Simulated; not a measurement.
**Run report: Rh₃N, single-point calculation**

System: Rh₃N (4 atoms in the cell).
Method: DFT PBE, scalar-relativistic, plane waves, PAW, spin-polarised.

The structure was made by swapping elements on the sites of another compound; it need not be a known phase. It belongs to a series of runs on one base structure; here: BiF3 (D0_3) type (Fm-3m, No. 225). Figures and captions count atoms from 1; the log counts them from 0 in places.

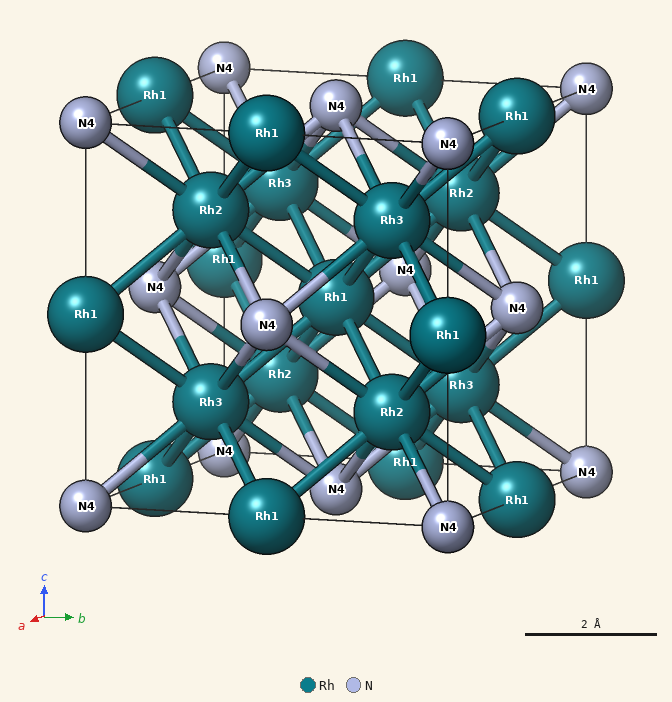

Fig. 1: The structure as given in the input (ball-and-stick view of the cell 4 times as large as that of the calculation, set on its symmetry axes, seen slightly off an axis; atoms are numbered from 1 in the order of the input). Near neighbours in the crystal (not all of them lie inside the picture): Rh has 8 Rh at 2.57 Å; Rh has 4 N at 2.57 Å and 4 Rh at 2.57 Å; N has 8 Rh at 2.57 Å.

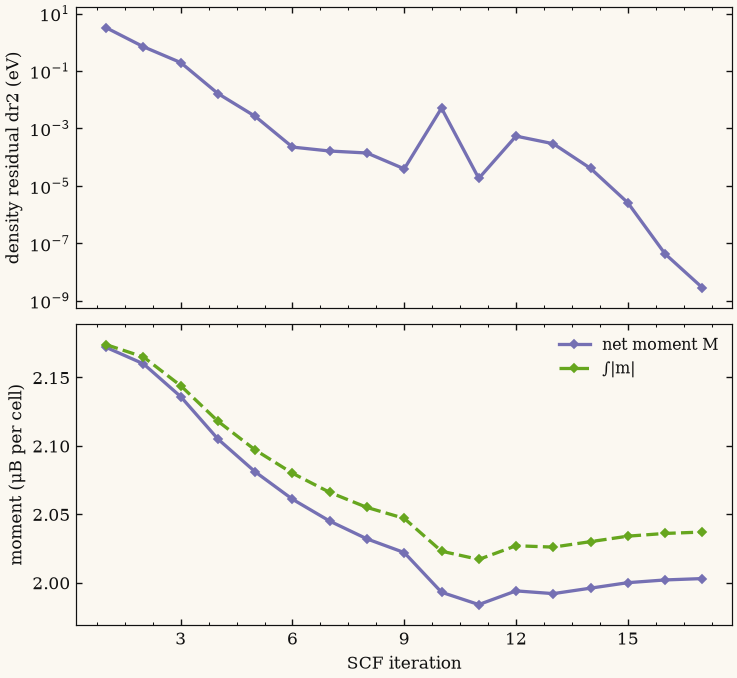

Fig. 2: Convergence of the self-consistent field: density residual dr2 and magnetic moment against the SCF iteration. The residual falls unevenly and jumps up by a factor of two or more 2 times on the way down. The net moment goes from 2.2 to 2.0 μB per cell.

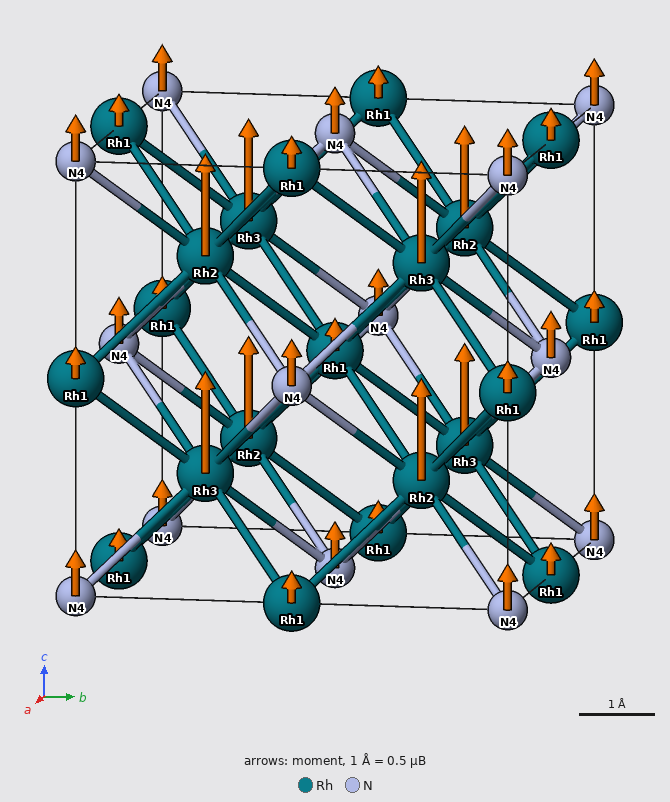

Fig. 3: Magnetic moments of the sites as orange arrows (ball-and-stick view of the cell 4 times as large as that of the calculation, set on its symmetry axes, seen slightly off an axis; atoms are numbered from 1 in the order of the input); small moments hardly show. The run is collinear, so the axis drawn is arbitrary. Site moments: Rh2, Rh3 (0.70 μB); N4 (0.32 μB); Rh1 (0.23 μB). They are counted near the atoms and needn't add up to the moment of the cell.

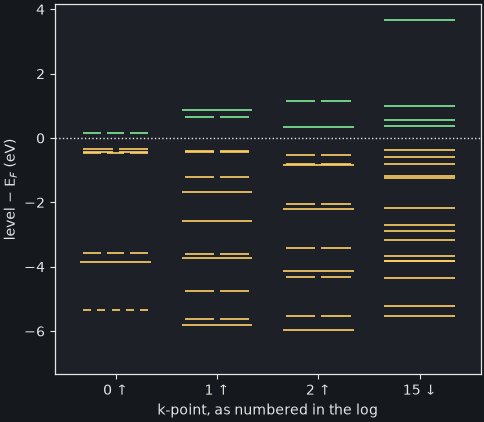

Fig. 4: Kohn–Sham levels near the Fermi level (dotted) at the few k-points that the log prints; levels within 0.02 eV of each other stand side by side. The system is metallic on the full mesh.

The input that produced these results follows, with the program's output.

**Input**
```yaml
crystal:
  lattice:
    - [0.0, 2.9631860074, 2.9631860074]
    - [2.9631860074, 0.0, 2.9631860074]
    - [2.9631860074, 2.9631860074, 0.0]
  atoms:
    - { symbol: Rh, position: [0.5, 0.5, 0.5], spin: 1.0 }
    - { symbol: Rh, position: [0.25, 0.25, 0.25], spin: 1.0 }
    - { symbol: Rh, position: [0.75, 0.75, 0.75], spin: 1.0 }
    - { symbol: "N", position: [0.0, 0.0, 0.0] }
basis:
  ecutwfc: 420
kpoints:
  mp_grid: { grid: [6, 6, 6] }
hamiltonian:
  xc: pbe
scf:
  occupations: { method: gaussian, width: 0.1 }
  lower_state_search: "off"
output:
  forces: true
  stress: true
  eigenvalues: true
  populations: true
magnetization:
  spin_polarized: true
```

Run as:
```bash
dft run input.yaml --threads 1 --pin off --max-ram 2560MiB --backend cpu --events-out ev --progress --plain --runs-dir out
```

**What the program printed**
```
Engine: dft, x86_64-unknown-linux-gnu
Pseudopotentials: kind: paw
Pseudopotential: Rh, paw, valence charge 17, recommended cutoff 420 eV (normal), Rh.paw
Pseudopotential: N, paw, valence charge 5, recommended cutoff 420 eV (normal), N.paw
Functional definition: PBE
  parameter kappa = 0.804
  parameter beta = 0.06672455060314922
  exchange = pbe_x(kappa = kappa, mu = beta*pi^2/3)
  correlation = pbe_c(beta = beta)
Crystal: 4 atoms, lattice volume = 52.036 Å³
Basis set: ecut = 420 eV, 965 PW (Γ), exchange–correlation on 60×60×60 points (8 copies of the dense FFT grid, shifted against one another)
Bands: 36, of which v1, the nominal top of the filled ones, is band 28 counted from 1 (27 counted from 0)
Symmetry: 48 space group operations
Space group: Fm-3m (ITA 225), of the structure as read, at distance tolerance 3.7e-5 Å
Magnetic group: BNS 225.116 (UNI 1618), of the structure as read, at distance tolerance 3.7e-5 Å
k-points: 16 of 216
Non-local potential: Rh, projectors of the file, l = 0: 3, l = 1: 2, l = 2: 2, l = 3: 1
Non-local potential: N, projectors of the file, l = 0: 2, l = 1: 2, l = 2: 1
PAW form: soft (Blöchl's): semilocal exchange-correlation on the pseudo side does not see the compensation charge
PAW one-centre angular grid: Rh, 590 points (default); XC on 64 Gauss nodes
PAW one-centre angular grid: N, 110 points (default); XC on 64 Gauss nodes
Initial density: superposition of atomic densities (chi_scale 0.1, normalization cell, long waves kept (reshape's long-wave potential 0.00 eV rms))
Starting moments: Σ|m| = 3 μB on 3 of 4 sites
Initial wavefunctions: pseudopotential atomic-orbital guess
Functional: x = pbe(κ = 0.804, μ = 0.2195149727645171), c = pbe(β = 0.06672455060314922)
SCF iter   1: F=—  HF=-19588.257640 eV  |F-HF|=—  |Δ(HF+E_count)|=         —  Δρ=5.46e-2 (↑5.46e-2 ↓4.43e-2)  dr2=3.21e0  dr2_m=4.12e-1  M=2.172 μB ∫|m|=2.174 μB  β_m=0.30  ethr=3.10e-3  ⟨swp⟩=5.1  Hψ=3814  notcnv=0
preconditioner: auto → Kerker (q_TF=auto, 2.762 Å⁻¹)  [metal: Δε(μ)=0.049 eV  Ē_g=7.755 eV  σ=0.100 eV  W_gap=0.27  n_scr=14 (ndim 8)  ℏωp=29.1 eV  f_vac=0.000  D(μ)=4.16/eV (n_scr^D=58)]
spin=Collinear: Kerker preconditioning applied to the charge; magnetization (m = ρ↑ − ρ↓) channel mixes plain (no charge-response kernel on spin).
SCF iter   2: F=—  HF=-19587.918843 eV  |F-HF|=—  |Δ(HF+E_count)|=   3.39e-1  Δρ=3.60e-2 (↑3.60e-2 ↓2.68e-2)  dr2=7.00e-1  dr2_m=2.01e-1  M=2.160 μB ∫|m|=2.165 μB  β_m=0.30  ethr=3.10e-3  ⟨swp⟩=2.0  Hψ=1597  notcnv=0  defer=39
SCF iter   3: F=—  HF=-19587.814611 eV  |F-HF|=—  |Δ(HF+E_count)|=   1.04e-1  Δρ=2.27e-2 (↑2.27e-2 ↓1.88e-2)  dr2=1.97e-1  dr2_m=1.15e-1  M=2.136 μB ∫|m|=2.144 μB  β_m=0.30  ethr=1.25e-3  ⟨swp⟩=2.1  Hψ=1320  notcnv=0  defer=39
SCF iter   4: F=—  HF=-19587.792459 eV  |F-HF|=—  |Δ(HF+E_count)|=   2.22e-2  Δρ=1.43e-2 (↑1.09e-2 ↓1.43e-2)  dr2=1.64e-2  dr2_m=6.65e-2  M=2.105 μB ∫|m|=2.118 μB  β_m=0.30  ethr=3.53e-4  ⟨swp⟩=2.0  Hψ=1795  notcnv=0  defer=39
SCF iter   5: F=—  HF=-19587.806471 eV  |F-HF|=—  |Δ(HF+E_count)|=   1.40e-2  Δρ=9.89e-3 (↑9.22e-3 ↓9.89e-3)  dr2=2.64e-3  dr2_m=4.22e-2  M=2.081 μB ∫|m|=2.097 μB  β_m=0.30  ethr=2.94e-5  ⟨swp⟩=2.4  Hψ=2098  notcnv=0  defer=39
SCF iter   6: F=—  HF=-19587.814087 eV  |F-HF|=—  |Δ(HF+E_count)|=   7.62e-3  Δρ=7.63e-3 (↑7.54e-3 ↓7.63e-3)  dr2=2.25e-4  dr2_m=2.73e-2  M=2.061 μB ∫|m|=2.080 μB  β_m=0.30  ethr=4.71e-6  ⟨swp⟩=2.8  Hψ=2139  notcnv=0  defer=39
SCF iter   7: F=—  HF=-19587.818939 eV  |F-HF|=—  |Δ(HF+E_count)|=   4.85e-3  Δρ=6.21e-3 (↑6.15e-3 ↓6.21e-3)  dr2=1.64e-4  dr2_m=1.82e-2  M=2.045 μB ∫|m|=2.066 μB  β_m=0.30  ethr=4.01e-7  ⟨swp⟩=2.0  Hψ=1991  notcnv=0  defer=39
SCF iter   8: F=—  HF=-19587.822276 eV  |F-HF|=—  |Δ(HF+E_count)|=   3.34e-3  Δρ=5.12e-3 (↑5.12e-3 ↓4.99e-3)  dr2=1.40e-4  dr2_m=1.22e-2  M=2.032 μB ∫|m|=2.055 μB  β_m=0.30  ethr=2.93e-7  ⟨swp⟩=2.0  Hψ=2027  notcnv=0  defer=39
Mixer restart at iter 8: flushing history
spin-set hold released at iteration 8 (site moments contracting): the magnetisation degrees of freedom join the quasi-Newton model from the next iteration; the mixer history was flushed
SCF iter   9: F=—  HF=-19587.824529 eV  |F-HF|=—  |Δ(HF+E_count)|=   2.25e-3  Δρ=4.23e-3 (↑4.22e-3 ↓4.23e-3)  dr2=3.93e-5  dr2_m=8.50e-3  M=2.022 μB ∫|m|=2.047 μB  β_m=0.52  ethr=2.49e-7  ⟨swp⟩=2.1  Hψ=1746  notcnv=0  defer=39
SCF iter  10: F=—  HF=-19587.830034 eV  |F-HF|=—  |Δ(HF+E_count)|=   5.50e-3  Δρ=2.21e-3 (↑2.21e-3 ↓1.97e-3)  dr2=5.11e-3  dr2_m=1.32e-3  M=1.993 μB ∫|m|=2.023 μB  β_m=0.53  ethr=7.02e-8  ⟨swp⟩=3.1  Hψ=2537  notcnv=0  defer=39
SCF iter  11: F=—  HF=-19587.830594 eV  |F-HF|=—  |Δ(HF+E_count)|=   5.60e-4  Δρ=9.51e-4 (↑9.36e-4 ↓9.51e-4)  dr2=1.83e-5  dr2_m=4.17e-4  M=1.984 μB ∫|m|=2.017 μB  β_m=0.77  ethr=7.02e-8  ⟨swp⟩=2.8  Hψ=2189  notcnv=0  defer=39
SCF iter  12: F=—  HF=-19587.831084 eV  |F-HF|=—  |Δ(HF+E_count)|=   4.90e-4  Δρ=8.69e-4 (↑8.69e-4 ↓2.36e-4)  dr2=5.42e-4  dr2_m=1.05e-4  M=1.994 μB ∫|m|=2.027 μB  β_m=0.80  ethr=3.27e-8  ⟨swp⟩=2.5  Hψ=2141  notcnv=0  defer=37
SCF iter  13: F=—  HF=-19587.831147 eV  |F-HF|=—  |Δ(HF+E_count)|=   6.29e-5  Δρ=4.51e-4 (↑1.90e-4 ↓4.51e-4)  dr2=2.94e-4  dr2_m=1.09e-5  M=1.992 μB ∫|m|=2.026 μB  β_m=0.69  ethr=3.27e-8  ⟨swp⟩=2.6  Hψ=2036  notcnv=0  defer=37
SCF iter  14: F=—  HF=-19587.831142 eV  |F-HF|=—  |Δ(HF+E_count)|=   4.85e-6  Δρ=1.85e-4 (↑8.80e-5 ↓1.85e-4)  dr2=4.08e-5  dr2_m=3.63e-6  M=1.996 μB ∫|m|=2.030 μB  β_m=0.85  ethr=3.27e-8  ⟨swp⟩=1.6  Hψ=1396  notcnv=0  defer=37
SCF iter  15: F=—  HF=-19587.831149 eV  |F-HF|=—  |Δ(HF+E_count)|=   6.61e-6  Δρ=5.32e-5 (↑2.91e-5 ↓5.32e-5)  dr2=2.60e-6  dr2_m=4.59e-7  M=2.000 μB ∫|m|=2.034 μB  β_m=0.92  ethr=3.27e-8  ⟨swp⟩=2.0  Hψ=1415  notcnv=0  defer=37
iter 16 did not close the SCF: its close was put off for a magnetic moment that had not settled (scf_convergence_deferred on its scf_iter line)
SCF iter  16: F=-19587.831149 eV  HF=-19587.831149 eV  |F-HF|=3.00e-8  |Δ(HF+E_count)|=   4.78e-7  Δρ=8.49e-6 (↑6.87e-6 ↓8.49e-6)  dr2=4.31e-8  dr2_m=2.15e-8  M=2.002 μB ∫|m|=2.036 μB  β_m=0.96  ethr=1.79e-10  ⟨swp⟩=7.4  Hψ=4440  notcnv=0
SCF iter  17: F=-19587.831149 eV  HF=-19587.831149 eV  |F-HF|=2.25e-9  |Δ(HF+E_count)|=   1.39e-8  Δρ=2.17e-6 (↑9.19e-7 ↓2.17e-6)  dr2=2.87e-9  dr2_m=8.76e-10  M=2.003 μB ∫|m|=2.037 μB  ethr=7.70e-11  ⟨swp⟩=2.0  Hψ=3395  notcnv=0
SCF 1 converged in 17 iterations: F = -19587.831149 eV  dr2 = 2.87e-9
  greatest PAW one-centre occupation: 1.000 electrons in one spin orbital (limit 2), on the Rh atom at site 0 (counted from 0), in its partial waves of l = 0
SCF converged after 17 iterations
Magnetization: 2.0027 μB (29.0013 up, 26.9987 down)
Absolute magnetization: 2.0368 μB (∫|ρ↑−ρ↓|, with the PAW one-centre terms)
Spin contamination: 0.0091 ħ² per cell (⟨S²⟩ above its minimum at these occupations)
Per-site moments (μB) at R_I (Å): [(0.22665248279191708, 1.0585551729006306), (0.701220705270467, 1.0585551729006308), (0.7012207052704668, 1.0585551729006306), (0.32274179768655736, 1.0585551729006308)]
Free energy (F): -19587.831149 eV
Harris-Foulkes:  -19587.831149 eV  (|F-HF|=2.25e-9)
Internal energy: -19587.805610 eV  (E = F + TS)
E sigma→0 (E₀):  -19587.818380 eV
Entropy (-TS):   -0.025540 eV (-6.385 meV/atom)
Fermi energy:    18.661566 eV
--- Per-component energies (eV) ---
  E_band       = -378.103665
  E_kinetic    = 1840.049031
  E_local      = -5442.331118  (includes V_loc(G=0)·N_el)
  E_nonlocal   = 1117.178258
  E_hartree    = 1923.620058
  E_xc         = -721.094725
  E_vxc        = -905.730723  (∫ρ·V_xc dr)
  E_paw        = -10888.987039  (= ΣΔE_a)
  E_vpaw       = -834.513915  (= ΣTr[D̂ρ^β])
  E_aug_tail   = 0.002803  (compensation charges beyond the density's cutoff)
  E_ewald      = -7416.242877
  E_smearing   = -0.025540  (= −TS)
  E_closure    = -0.000000  (closes the sum)
  Σ components = -19587.831149   (vs F -19587.831149, Δ=0.00e0)
--- Forces (eV/Å), atoms counted from 1 ---
  atom   1  Rh     0.00000000    -0.00000000     0.00000000
  atom   2  Rh     0.00000000     0.00000000     0.00000000
  atom   3  Rh     0.00000000     0.00000000     0.00000000
  atom   4  N     -0.00000000     0.00000000     0.00000000
  max |Σ_I F_I| component: 5.09e-17 eV/Å
--- Stress (GPa, compression-positive) ---
       -2.971561      -0.000000      -0.000000
        0.000000      -2.971561      -0.000000
       -0.000000       0.000000      -2.971561
  P = ⅓ Tr σ = -2.9716 GPa (-29.716 kbar)
--- Band table (eV; the first three rows and the last of 32) ---
  k-point 0 ↑: bands = ["-60.3220", "-60.2740", "-59.7794", "-28.2535", "-28.2535", "-28.2535", "-28.2373", "-28.2373", "-28.2373", "-27.6321", "-27.6321", "-27.6321", "4.3093", "13.3093", "13.3093", "13.3093", "13.3116", "13.3116", "14.8153", "15.1017", "15.1017", "15.1017", "18.1932", "18.1932", "18.1932", "18.2160", "18.2160", "18.3168", "18.3168", "18.8182", "18.8182", "18.8182", "27.6163", "27.6163", "27.6163", "29.8479"]
  k-point 1 ↑: bands = ["-60.3169", "-60.2761", "-59.7825", "-28.2999", "-28.2802", "-28.2802", "-28.2168", "-28.2168", "-28.1804", "-27.6440", "-27.6258", "-27.6258", "4.4050", "12.8544", "13.0471", "13.0471", "13.8971", "13.8971", "14.9470", "15.0535", "15.0535", "16.0698", "16.9715", "17.4378", "17.4378", "18.2252", "18.2252", "18.2548", "18.2548", "19.3087", "19.3087", "19.5419", "25.1186", "27.2055", "27.2055", "30.0717"]
  k-point 2 ↑: bands = ["-60.3048", "-60.2820", "-59.7890", "-28.3076", "-28.3076", "-28.3011", "-28.2017", "-28.2017", "-28.1691", "-27.6568", "-27.6134", "-27.6134", "4.5910", "12.6820", "13.1178", "13.1178", "14.3539", "14.3539", "14.5347", "15.2375", "15.2375", "16.4601", "16.6210", "16.6210", "17.8109", "17.8599", "17.8599", "18.1289", "18.1289", "18.9977", "19.8077", "19.8077", "22.9532", "26.5737", "26.5737", "30.2797"]
  k-point 15 ↓: bands = ["-59.7263", "-59.7210", "-59.6101", "-27.9394", "-27.8740", "-27.7202", "-27.6918", "-27.5385", "-27.5318", "-27.3982", "-27.3114", "-27.2855", "5.1931", "13.1157", "13.4398", "14.2960", "14.8243", "14.8504", "14.9829", "15.4950", "15.7645", "15.9729", "16.4959", "17.4102", "17.4673", "17.8434", "18.0823", "18.2973", "19.0375", "19.2259", "19.6565", "22.3387", "23.7023", "24.1871", "24.5484", "29.0645"]
--- Löwdin populations: 4 sites ---
  site symbol       q [e]    m [muB]
     0     Rh     16.7954     0.2380
     1     Rh     16.6224     0.7006
     2     Rh     16.6224     0.7006
     3      N      5.7001     0.3746
  spilling = 0.004635 (of n_electrons = 56.000000)
```

**File populations.tsv**
```
# site	symbol	l	j	q_up	q_dn
# orbitals = lowdin
# n_electrons = 56.000000
# spilling = 0.004635
0	Rh	0_4S	-	0.992994	0.992938
0	Rh	0_5S	-	0.331311	0.344139
0	Rh	1_4P	-	2.994328	2.994115
0	Rh	2_4D	-	4.198089	3.947486
1	Rh	0_4S	-	0.994892	0.994858
1	Rh	0_5S	-	0.305091	0.307083
1	Rh	1_4P	-	2.995983	2.995923
1	Rh	2_4D	-	4.365549	3.663068
2	Rh	0_4S	-	0.994892	0.994858
2	Rh	0_5S	-	0.305091	0.307083
2	Rh	1_4P	-	2.995983	2.995923
2	Rh	2_4D	-	4.365549	3.663068
3	N	0_2S	-	0.953154	0.945493
3	N	1_2P	-	2.084197	1.717280
```

**Summary**

| quantity | value |
| --- | --- |
| outcome | converged |
| space group (tolerance 0.01 Å) | Fm-3m (225) |
| electrons treated | 56 |
| free energy | −19587.8311 eV |
| Fermi energy | 18.662 eV |
| gap on the k-point mesh | none (metallic) |
| net moment of the cell | 2.00 μB |
| integrated absolute moment | 2.04 μB |
| pressure | −2.97 GPa |
| largest force (length of the vector) | under 0.001 eV/Å |
| hardware | 1 thread of Intel Xeon (Sapphire Rapids), 192 GiB of memory available, shared host |
| wall time | 4.8 s |
| peak memory | 0.36 GiB |
